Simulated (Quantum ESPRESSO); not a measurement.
# Electron bands of ZrSeS

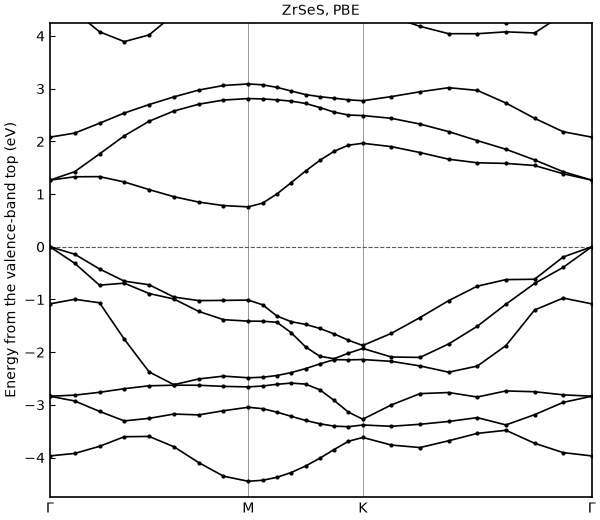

A single layer of ZrSeS with a hexagonal cell, 3.0 Å from its lowest to its highest nuclei, with a = 3.748 Å in the plane. The plot shows bands calculated in Quantum ESPRESSO with the PBE functional (a plane-wave cutoff of 1061 eV). Dots are the computed points. Zero is the top of the valence band.

On the lines shown, the highest filled state is at Γ, the lowest empty one at M. That makes an indirect gap of 0.76 eV. Vertical transitions start at 1.26 eV, at Γ. The top valence bands (6 of them) reach down to −4.4 eV. Gaps from PBE tend to fall short of measured ones, often by a third or more. Spin–orbit coupling isn't included.

Measured cost of this study's runs, whether or not they are used above (Quantum ESPRESSO's pw.x, PBE, ZrSeS, 3 atoms, cutoff 78 Ry), all on 4 MPI ranks of Arm Neoverse V2, shared host:

| run | k-mesh | wall time |
| --- | --- | --- |
| SCF | 9×9×1 | 18 s |
| bands at fixed density | – | 12 s |

Each time is that of one step. Some steps read the files of earlier runs, which need not all be listed here.

[This study's Quantum ESPRESSO runs used version 7.5.]
